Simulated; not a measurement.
## Simulated STM of Rh(110)-(1x2)-O, top site

What would an STM show on Rh(110)-(1x2)-O, top site at several biases?

Main program and level: unnamed code; plane-wave DFT, PBE-D3(BJ), built-in PAW, in the first sound run; inputs show where later runs differ.

**1. Starting point**

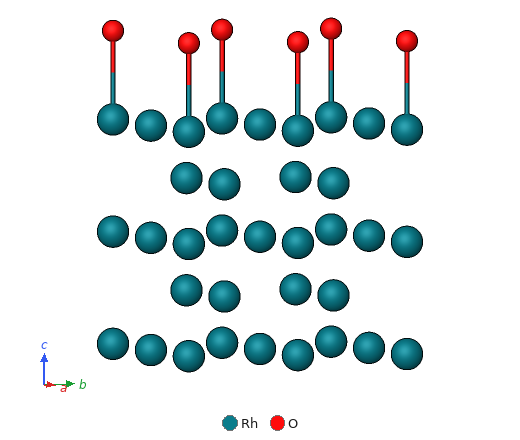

The starting structure, seen from the side, with the c axis up (rhodium blue, oxygen red). 1×2×1 cells are drawn. Some periodic images of atoms are drawn too.

The cell holds 11 atoms: 10 Rh and 1 O. Its edges and angles: a = 7.600 Å, b = 2.687 Å, c = 24.495 Å, α = 90.0°, β = 90.0°, γ = 90.0°. Vacuum lies along c.

**2. Relaxing the slab**

The structure is relaxed first, because levels and dipoles at a surface follow the positions of the outer atoms.

Contents of input.yaml:

```yaml
crystal:
  lattice:
    - [7.6, 0.0, 0.0]
    - [0.0, 2.6870057685, 0.0]
    - [0.0, 0.0, 24.4952036547]
  atoms:
    - { symbol: Rh, position: [0.0, 0.0, 0.3470067087] }
    - { symbol: Rh, position: [0.5, 0.0, 0.3470067087] }
    - { symbol: Rh, position: [0.25, 0.5, 0.4018542986] }
    - { symbol: Rh, position: [0.75, 0.5, 0.4018542986] }
    - { symbol: Rh, position: [0.0, 0.0, 0.4567018885] }
    - { symbol: Rh, position: [0.5, 0.0, 0.4567018885] }
    - { symbol: Rh, position: [0.25, 0.5, 0.5115494784] }
    - { symbol: Rh, position: [0.75, 0.5, 0.5115494784] }
    - { symbol: Rh, position: [0.0, 0.0, 0.5663970683] }
    - { symbol: Rh, position: [0.5, 0.0, 0.5663970683] }
    - { symbol: O, position: [0.0, 0.0, 0.6529932913] }
kpoints:
  mp_grid: { grid: [4, 10, 1] }
hamiltonian:
  xc: pbe
  dispersion: d3bj
scf:
  occupations: { method: fermi_dirac, width: 0.1 }
  convergence: { dr2_threshold: 1.0e-08 }
efield:
  axis: 3
  dipole_correction: true
  ramp_position: 0.97
  ramp_width: 0.06
relax:
  f_tol: 0.015
  max_steps: 90
  constraints: [{ sites: [0, 1, 2, 3] }]
output:
  write_potential: true
  write_density: true
  volumetric_format: npy
```

Run with:

```console
$ dft run input.yaml --threads 4 --pin off --max-ram 6144MiB --backend cpu --events-out ev --progress --plain --runs-dir out
```

Numbers of over 12 decimals in the logs are rounded to 6 here.

Log:

```text
Engine: dft, x86_64-unknown-linux-gnu
Pseudopotentials: kind: paw
Pseudopotential: Rh, paw, valence charge 17, recommended cutoff 420 eV (normal), Rh.paw
Pseudopotential: O, paw, valence charge 6, recommended cutoff 420 eV (normal), O.paw
Functional definition: PBE
  parameter kappa = 0.804
  parameter beta = 0.066725
  exchange = pbe_x(kappa = kappa, mu = beta*pi^2/3)
  correlation = pbe_c(beta = beta)
Crystal: 11 atoms, lattice volume = 500.223 Å³
Basis set: ecut = 420 eV, 9853 PW (Γ), exchange–correlation on 108×36×360 points (8 copies of the dense FFT grid, shifted against one another)
Bands: 106, of which v1, the nominal top of the filled ones, is band 88 counted from 1 (87 counted from 0)
Symmetry: 4 space group operations
Space group: Pmm2 (ITA 25), of the structure as read, at distance tolerance 7.9e-5 Å
k-points: 18 of 40
Non-local potential: Rh, projectors of the file, l = 0: 3, l = 1: 2, l = 2: 2, l = 3: 1
Non-local potential: O, projectors of the file, l = 0: 2, l = 1: 2, l = 2: 1
PAW form: soft (Blöchl's): semilocal exchange-correlation on the pseudo side does not see the compensation charge
PAW one-centre angular grid: Rh, 590 points (default); XC on 64 Gauss nodes
PAW one-centre angular grid: O, 110 points (default); XC on 64 Gauss nodes
Initial density: superposition of atomic densities (neutral atoms: chi_scale 0, normalization atom), corrected by the library's trained network
Initial wavefunctions: pseudopotential atomic-orbital guess
Functional: x = pbe(κ = 0.804, μ = 0.219515), c = pbe(β = 0.066725)
SCF iter   1: F=—  HF=-64591.979664 eV  |F-HF|=—  |Δ(HF+E_count)|=         —  Δρ=2.17e-2  dr2=1.13e1  ethr=1.77e-3  p=-0.299 e·Å  D=-1.08e-1 V/Å  ΔV_dip=2.65 eV  dr2_dipole=1.21e0  V_vac-E_F(+/−)=7.06/4.42 eV  ⟨swp⟩=8.6  Hψ=8611  notcnv=0  defer=25
efield: sawtooth ramp at fractional position 0.9700 (set: `efield.ramp_position`, or a place that a band, a saddle search or an elastic batch's reference lends), width 0.0600; the density the first Hamiltonian is built on has a dipole p = -0.299 e·Å; the dipole correction subtracts the counter field D = -1.08e-1 V/Å, which shifts the + side's vacuum level by +2.65 eV against the − side's; the planar-averaged density in the ramp window peaks in size at 1.8e-5 e/Å³
preconditioner: auto → LDOS  [metal: Δε(μ)=0.012 eV  Ē_g=5.334 eV  σ=0.100 eV  W_gap=0.03  n_scr=76 (ndim 8)  ℏωp=16.3 eV  f_vac=0.630  D(μ)=19.99/eV (n_scr^D=168)  β→1.0]
SCF iter   2: F=—  HF=-64591.704556 eV  |F-HF|=—  |Δ(HF+E_count)|=   2.75e-1  Δρ=7.43e-3  dr2=1.69e-1  ethr=1.77e-3  p=-0.280 e·Å  D=-1.01e-1 V/Å  ΔV_dip=2.48 eV  dr2_dipole=3.77e-3  V_vac-E_F(+/−)=7.25/4.77 eV  ⟨swp⟩=2.4  Hψ=2334  notcnv=0  defer=38
SCF iter   3: F=—  HF=-64591.761832 eV  |F-HF|=—  |Δ(HF+E_count)|=   5.73e-2  Δρ=3.81e-3  dr2=1.10e-1  ethr=9.58e-5  p=-0.289 e·Å  D=-1.05e-1 V/Å  ΔV_dip=2.56 eV  dr2_dipole=2.25e-3  V_vac-E_F(+/−)=7.26/4.69 eV  ⟨swp⟩=2.0  Hψ=3171  notcnv=0  defer=38
SCF iter   4: F=—  HF=-64591.760170 eV  |F-HF|=—  |Δ(HF+E_count)|=   1.66e-3  Δρ=1.32e-3  dr2=2.32e-2  ethr=6.22e-5  p=-0.288 e·Å  D=-1.04e-1 V/Å  ΔV_dip=2.55 eV  dr2_dipole=1.65e-3  V_vac-E_F(+/−)=7.27/4.72 eV  ⟨swp⟩=1.6  Hψ=1896  notcnv=0  defer=38
SCF iter   5: F=—  HF=-64591.760842 eV  |F-HF|=—  |Δ(HF+E_count)|=   6.72e-4  Δρ=3.75e-4  dr2=1.35e-3  ethr=1.32e-5  p=-0.287 e·Å  D=-1.04e-1 V/Å  ΔV_dip=2.55 eV  dr2_dipole=2.02e-6  V_vac-E_F(+/−)=7.27/4.72 eV  ⟨swp⟩=1.4  Hψ=1913  notcnv=0  defer=38
SCF iter   6: F=—  HF=-64591.761015 eV  |F-HF|=—  |Δ(HF+E_count)|=   1.73e-4  Δρ=1.13e-4  dr2=6.78e-5  ethr=7.69e-7  p=-0.287 e·Å  D=-1.04e-1 V/Å  ΔV_dip=2.55 eV  dr2_dipole=4.65e-7  V_vac-E_F(+/−)=7.27/4.72 eV  ⟨swp⟩=2.1  Hψ=2702  notcnv=0  defer=38
SCF iter   7: F=—  HF=-64591.760695 eV  |F-HF|=—  |Δ(HF+E_count)|=   3.20e-4  Δρ=5.36e-5  dr2=2.38e-5  ethr=3.85e-8  p=-0.287 e·Å  D=-1.04e-1 V/Å  ΔV_dip=2.55 eV  dr2_dipole=2.73e-7  V_vac-E_F(+/−)=7.27/4.72 eV  ⟨swp⟩=2.6  Hψ=3196  notcnv=0  defer=38
SCF iter   8: F=—  HF=-64591.760698 eV  |F-HF|=—  |Δ(HF+E_count)|=   3.02e-6  Δρ=1.78e-5  dr2=2.98e-6  ethr=1.35e-8  p=-0.287 e·Å  D=-1.04e-1 V/Å  ΔV_dip=2.55 eV  dr2_dipole=4.89e-8  V_vac-E_F(+/−)=7.27/4.72 eV  ⟨swp⟩=2.1  Hψ=2633  notcnv=0  defer=38
SCF iter   9: F=—  HF=-64591.761847 eV  |F-HF|=—  |Δ(HF+E_count)|=   1.15e-3  Δρ=5.02e-6  dr2=3.99e-7  ethr=1.70e-9  p=-0.287 e·Å  D=-1.04e-1 V/Å  ΔV_dip=2.55 eV  dr2_dipole=3.86e-8  V_vac-E_F(+/−)=7.27/4.72 eV  ⟨swp⟩=1.8  Hψ=2494  notcnv=0  defer=38
SCF iter  10: F=—  HF=-64591.761848 eV  |F-HF|=—  |Δ(HF+E_count)|=   4.67e-7  Δρ=2.22e-6  dr2=4.45e-8  ethr=2.27e-10  p=-0.287 e·Å  D=-1.04e-1 V/Å  ΔV_dip=2.55 eV  dr2_dipole=2.18e-9  V_vac-E_F(+/−)=7.27/4.72 eV  ⟨swp⟩=2.1  Hψ=2741  notcnv=0  defer=38
SCF iter  11: F=-64591.761848 eV  HF=-64591.761848 eV  |F-HF|=8.43e-8  |Δ(HF+E_count)|=   9.02e-9  Δρ=7.82e-7  dr2=6.70e-9  ethr=5.68e-12  p=-0.287 e·Å  D=-1.04e-1 V/Å  ΔV_dip=2.55 eV  dr2_dipole=4.36e-11  V_vac-E_F(+/−)=7.27/4.72 eV  ⟨swp⟩=10.4  Hψ=14147  notcnv=0
SCF 1 converged in 11 iterations: F = -64591.761848 eV  dr2 = 6.70e-9
  greatest PAW one-centre occupation: 1.000 electrons in one spin orbital (limit 2), on the Rh atom at site 4 (counted from 0), in its partial waves of l = 0
relax step   1: F+E_penalty+E_count = -64591.76184773 eV  Δ(F+E_penalty+E_count) = +0.000e0 eV  max|allowed force component| = 4.453e0 eV/Å  Δτ_max = 0.0000 Å  (11 SCF iters, accepted)
Initial density: handed on by an earlier stage of this run
Initial wavefunctions: those handed on with the density
iter 1 solved again at ethr=2.44e-3 eV; its pass at ethr=3.10e-3 eV (dr2=4.30e0 eV) is discarded
SCF iter   1: F=—  HF=-64593.084037 eV  |F-HF|=—  |Δ(HF+E_count)|=         —  Δρ=1.58e-2  dr2=4.02e0  ethr=2.44e-3  p=-0.287 e·Å  D=-1.04e-1 V/Å  ΔV_dip=2.55 eV  dr2_dipole=1.04e0  V_vac-E_F(+/−)=7.23/4.68 eV  ⟨swp⟩=1.0  Hψ=6332  notcnv=0  defer=39
efield: sawtooth ramp at fractional position 0.9700 (set: `efield.ramp_position`, or a place that a band, a saddle search or an elastic batch's reference lends), width 0.0600; the density the first Hamiltonian is built on has a dipole p = -0.287 e·Å; the dipole correction subtracts the counter field D = -1.04e-1 V/Å, which shifts the + side's vacuum level by +2.55 eV against the − side's; the planar-averaged density in the ramp window peaks in size at 3.5e-6 e/Å³
preconditioner: auto → LDOS  [metal: Δε(μ)=0.007 eV  Ē_g=5.468 eV  σ=0.100 eV  W_gap=0.02  n_scr=76 (ndim 8)  ℏωp=16.3 eV  f_vac=0.634  D(μ)=18.69/eV (n_scr^D=148)  β→1.0]
[...]
relax step   3: F+E_penalty+E_count = -64592.72358670 eV  Δ(F+E_penalty+E_count) = +2.313e-1 eV  max|allowed force component| = 8.153e0 eV/Å  Δτ_max = 0.1947 Å  (11 SCF iters, rejected (line search))
[...]
relax step   4: F+E_penalty+E_count = -64593.21823045 eV  Δ(F+E_penalty+E_count) = -2.634e-1 eV  max|allowed force component| = 8.875e-1 eV/Å  Δτ_max = 0.0945 Å  (11 SCF iters, accepted)
[...]
relax step   5: F+E_penalty+E_count = -64593.24817467 eV  Δ(F+E_penalty+E_count) = -2.994e-2 eV  max|allowed force component| = 2.021e-1 eV/Å  Δτ_max = 0.0988 Å  (10 SCF iters, accepted)
SCF iter   1: F=—  HF=-64593.249245 eV  |F-HF|=—  |Δ(HF+E_count)|=         —  Δρ=1.04e-3  dr2=2.83e-3  ethr=2.79e-5  p=-0.178 e·Å  D=-6.44e-2 V/Å  ΔV_dip=1.58 eV  dr2_dipole=2.41e-4  V_vac-E_F(+/−)=6.23/4.65 eV  ⟨swp⟩=2.1  Hψ=3504  notcnv=0  defer=40
efield: sawtooth ramp at fractional position 0.9700 (set: `efield.ramp_position`, or a place that a band, a saddle search or an elastic batch's reference lends), width 0.0600; the density the first Hamiltonian is built on has a dipole p = -0.178 e·Å; the dipole correction subtracts the counter field D = -6.44e-2 V/Å, which shifts the + side's vacuum level by +1.58 eV against the − side's; the planar-averaged density in the ramp window peaks in size at 3.9e-6 e/Å³
preconditioner: auto → LDOS  [metal: Δε(μ)=0.020 eV  Ē_g=5.583 eV  σ=0.100 eV  W_gap=0.05  n_scr=76 (ndim 8)  ℏωp=16.3 eV  f_vac=0.639  D(μ)=18.71/eV (n_scr^D=148)  β→1.0]
SCF iter   2: F=—  HF=-64593.248796 eV  |F-HF|=—  |Δ(HF+E_count)|=   4.50e-4  Δρ=4.19e-4  dr2=1.12e-3  ethr=1.61e-6  p=-0.181 e·Å  D=-6.55e-2 V/Å  ΔV_dip=1.60 eV  dr2_dipole=1.42e-4  V_vac-E_F(+/−)=6.25/4.65 eV  ⟨swp⟩=2.3  Hψ=3847  notcnv=0  defer=40
SCF iter   3: F=—  HF=-64593.248756 eV  |F-HF|=—  |Δ(HF+E_count)|=   3.94e-5  Δρ=1.56e-4  dr2=1.21e-4  ethr=6.38e-7  p=-0.181 e·Å  D=-6.53e-2 V/Å  ΔV_dip=1.60 eV  dr2_dipole=1.67e-6  V_vac-E_F(+/−)=6.25/4.65 eV  ⟨swp⟩=2.0  Hψ=3156  notcnv=0  defer=40
SCF iter   4: F=—  HF=-64593.248776 eV  |F-HF|=—  |Δ(HF+E_count)|=   2.02e-5  Δρ=5.26e-5  dr2=3.66e-5  ethr=6.85e-8  p=-0.181 e·Å  D=-6.55e-2 V/Å  ΔV_dip=1.60 eV  dr2_dipole=2.03e-6  V_vac-E_F(+/−)=6.25/4.65 eV  ⟨swp⟩=3.1  Hψ=3588  notcnv=0  defer=40
SCF iter   5: F=—  HF=-64593.248421 eV  |F-HF|=—  |Δ(HF+E_count)|=   3.55e-4  Δρ=3.43e-5  dr2=8.21e-6  ethr=2.08e-8  p=-0.181 e·Å  D=-6.55e-2 V/Å  ΔV_dip=1.60 eV  dr2_dipole=2.88e-7  V_vac-E_F(+/−)=6.25/4.65 eV  ⟨swp⟩=2.1  Hψ=2720  notcnv=0  defer=40
SCF iter   6: F=—  HF=-64593.249549 eV  |F-HF|=—  |Δ(HF+E_count)|=   1.13e-3  Δρ=1.14e-5  dr2=1.11e-6  ethr=4.66e-9  p=-0.181 e·Å  D=-6.55e-2 V/Å  ΔV_dip=1.60 eV  dr2_dipole=2.00e-9  V_vac-E_F(+/−)=6.25/4.65 eV  ⟨swp⟩=1.9  Hψ=1968  notcnv=0  defer=40
SCF iter   7: F=—  HF=-64593.249551 eV  |F-HF|=—  |Δ(HF+E_count)|=   1.93e-6  Δρ=4.63e-6  dr2=1.71e-7  ethr=6.33e-10  p=-0.181 e·Å  D=-6.55e-2 V/Å  ΔV_dip=1.61 eV  dr2_dipole=3.26e-9  V_vac-E_F(+/−)=6.25/4.65 eV  ⟨swp⟩=2.1  Hψ=2934  notcnv=0  defer=40
SCF iter   8: F=—  HF=-64593.249552 eV  |F-HF|=—  |Δ(HF+E_count)|=   6.42e-7  Δρ=1.49e-6  dr2=1.77e-8  ethr=9.71e-11  p=-0.181 e·Å  D=-6.55e-2 V/Å  ΔV_dip=1.61 eV  dr2_dipole=1.20e-10  V_vac-E_F(+/−)=6.25/4.65 eV  ⟨swp⟩=1.9  Hψ=2584  notcnv=0  defer=40
SCF iter   9: F=-64593.249552 eV  HF=-64593.249552 eV  |F-HF|=5.51e-8  |Δ(HF+E_count)|=   7.91e-8  Δρ=5.98e-7  dr2=2.63e-9  ethr=5.68e-12  p=-0.181 e·Å  D=-6.55e-2 V/Å  ΔV_dip=1.61 eV  dr2_dipole=4.29e-12  V_vac-E_F(+/−)=6.25/4.65 eV  ⟨swp⟩=9.3  Hψ=13044  notcnv=0
SCF 6 converged in 9 iterations: F = -64593.249552 eV  dr2 = 2.63e-9
relax step   6: F+E_penalty+E_count = -64593.24955218 eV  Δ(F+E_penalty+E_count) = -1.378e-3 eV  max|allowed force component| = 9.708e-3 eV/Å  Δτ_max = 0.0132 Å  (9 SCF iters, accepted)
NSCF: frozen V_eff on 18 k-points
the band table was solved once a step of the walk had ended and its energy, with any forces and stress, was formed, with the checks that follow a solve (9721 applications of the Hamiltonian). They found nothing against the state; the energy, forces and stress were not computed again (output.eigenvalues in the input reference)
WARN: The output density's exchange-correlation potential varies sharply where the density is thin. Do not read a vacuum level from v_tot or v_xc, or from such a field of the output density. On a cell that repeats whose density bears no net charge and no dipole along the vacuum's axis use v_es (v_loc + v_h of the components); under efield.dipole_correction with no amplitude use v_es + v_field, which holds any externa [...]
SCF converged after 9 iterations
Free energy (F): -64593.249552 eV
Harris-Foulkes:  -64593.249552 eV  (|F-HF|=5.51e-8)
Internal energy: -64592.638726 eV  (E = F + TS)
E sigma→0 (E₀):  -64592.944139 eV
Entropy (-TS):   -0.610826 eV (-55.530 meV/atom)
Fermi energy:    2.375271 eV
Dipole field:    D = -0.065533 V/Å  (p = -0.181159 e·Å, saw-weighted, corrected)
Work function:   Φ+ = 6.2520 eV   Φ− = 4.6468 eV
Levels:          The Fermi level and band energies are counted from a zero that moves with the ramp; work functions are not
--- Per-component energies (eV) ---
  E_band       = -4247.412489
  E_kinetic    = 5892.649863
  E_local      = -300140.659742  (includes V_loc(G=0)·N_el)
  E_nonlocal   = 3603.676346
  E_hartree    = 146010.845855
  E_xc         = -2281.441061
  E_vxc        = -2864.002286  (∫ρ·V_xc dr)
  E_paw        = -36029.154701  (= ΣΔE_a)
  E_vpaw       = -2750.240130  (= ΣTr[D̂ρ^β])
  E_aug_tail   = 0.011048  (compensation charges beyond the density's cutoff)
  E_efield     = 0.005936  (sawtooth field / dipole correction)
  E_vefield    = -10.526491  (∫n·V_field dr)
  E_ewald      = 118355.822756
  E_disp       = -4.395026  (pairwise vdW)
  E_smearing   = -0.610826  (= −TS)
  E_closure    = 0.000000  (closes the sum)
  Σ components = -64593.249552   (vs F -64593.249552, Δ=0.00e0)
--- Forces (eV/Å), atoms counted from 1 ---
  atom   1  Rh    -0.00000000    -0.00000000     0.50055184
  atom   2  Rh     0.00000000     0.00000000     0.97057032
  atom   3  Rh     0.01942995     0.00000000    -0.73100577
  atom   4  Rh    -0.01942995    -0.00000000    -0.73100577
  atom   5  Rh    -0.00000000     0.00000000    -0.00963960
  atom   6  Rh    -0.00000000    -0.00000000     0.00038186
  atom   7  Rh    -0.00970785     0.00000000    -0.00183504
  atom   8  Rh     0.00970785     0.00000000    -0.00183504
  atom   9  Rh    -0.00000000     0.00000000     0.00133630
  atom  10  Rh     0.00000000     0.00000000    -0.00527264
  atom  11  O     -0.00000000     0.00000000     0.00778265
  max |Σ_I F_I| component: 2.91e-5 eV/Å
--- Band table (eV; the first three rows and the last of 18) ---
  k-point 0: bands = [... 84 lower, 1.7122, 2.1143, 2.1709, 2.3813, 2.3836, 2.6025, 2.6181, 2.7152, ... 14 higher]
  k-point 1: bands = [... 84 lower, 1.8275, 1.8565, 2.0142, 2.0804, 2.1311, 2.2042, 2.4241, 2.4728, ... 14 higher]
  k-point 2: bands = [... 84 lower, 1.6979, 1.8060, 1.9065, 2.0189, 2.0384, 2.1808, 2.3907, 2.4095, ... 14 higher]
  k-point 17: bands = [... 84 lower, 2.3616, 2.4992, 2.7014, 2.8030, 3.0433, 3.0521, 3.1591, 3.1752, ... 14 higher]
--- Relaxed structure (6 steps of the walk, 5 accepted, 0 SCFs on fresh bases) ---
  F+E_penalty+E_count = -64593.24955218 eV   max|allowed force component| = 9.708e-3 eV/Å
  atoms:
    - { symbol: Rh, position: [0.0, 0.0, 0.347007] }
    - { symbol: Rh, position: [0.5, 0.0, 0.347007] }
    - { symbol: Rh, position: [0.25, 0.500000, 0.401854] }
    - { symbol: Rh, position: [0.75, 0.500000, 0.401854] }
    - { symbol: Rh, position: [0, 0, 0.454772] }
    - { symbol: Rh, position: [0.5, 0, 0.455856] }
    - { symbol: Rh, position: [0.243354, 0.500000, 0.514080] }
    - { symbol: Rh, position: [0.756646, 0.500000, 0.514080] }
    - { symbol: Rh, position: [0, 0, 0.567608] }
    - { symbol: Rh, position: [0.5, 0, 0.561107] }
    - { symbol: O, position: [0, 0, 0.637699] }
```

The job ended after 1.9 min (4 threads of AMD EPYC 7B13 (Zen 3), shared host; peak memory 1.7 GiB).

This run has no spin polarisation, although Rh can carry a moment.

Step by step:

| step | energy less that of the first step (eV) | largest force component (eV/Å) |
| --- | --- | --- |
| 1 | 0.0000 | 4.4532 |
| 2 | -1.1930 | 3.2946 |
| 3 | -0.9617 | 8.1528 |
| 4 | -1.4564 | 0.8875 |
| 5 | -1.4863 | 0.2021 |
| 6 | -1.4877 | 0.0097 |

Relaxation step 3 was tried and not accepted.

Forces are held to the 4 operations that the run works with; a distortion that breaks them can't arise in this run.

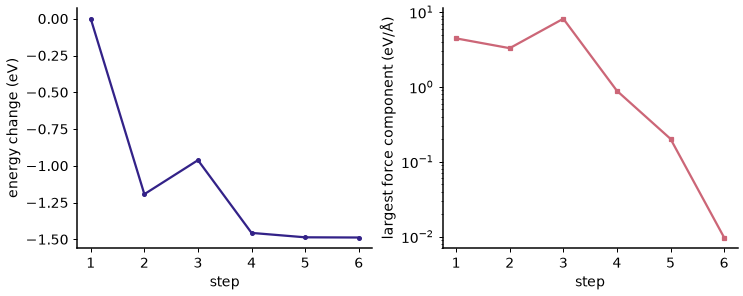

Energy and largest force along the relaxation.

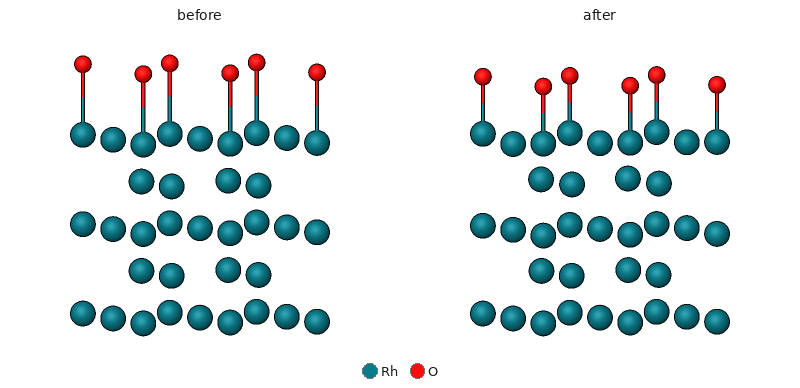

Before and after, at one scale.

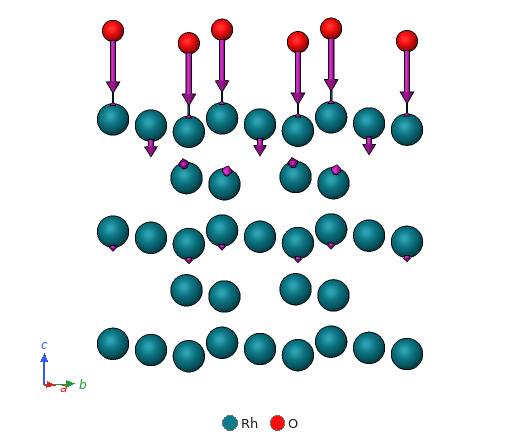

Displacements in the relaxation, exaggerated; the longest in the cell stands for 0.37 Å. 1×2×1 cells are drawn. Some periodic images of atoms are drawn too.

The atoms that moved most (Å):

| atom | dx | dy | dz | length |
| --- | --- | --- | --- | --- |
| O11 | 0.000 | 0.000 | -0.375 | 0.375 |
| Rh10 | 0.000 | 0.000 | -0.130 | 0.130 |
| Rh8 | 0.051 | 0.000 | 0.062 | 0.080 |
| Rh7 | -0.051 | 0.000 | 0.062 | 0.080 |
| Rh5 | 0.000 | 0.000 | -0.047 | 0.047 |
| Rh9 | 0.000 | 0.000 | 0.030 | 0.030 |
| Rh6 | 0.000 | 0.000 | -0.021 | 0.021 |

Numbers from this step:

```
energy at zero smearing        : -64592.9441 eV
work function, upper face      : 6.252 eV
work function, lower face      : 4.647 eV
dipole along the normal        : -0.1812 e·Å
step between the vacuum levels : 1.605 eV
```

The relaxation took 6 steps and lowered the energy by 1.5 eV; the largest force on the free atoms ends at 0.0097 eV/Å.

The work function of the upper face is 6.25 eV.

(Part 1 of 3 ends here.)

[Logs are printed without paths, hosts, clocks, repeated set-up lines and the standing remarks that a program may print on its own settings, such as how far it seeks lower states.]

[Hosts, paths, dates, database ids (printed as entryN), source tags and the programs' standing remarks are cut or masked in the printed files.]
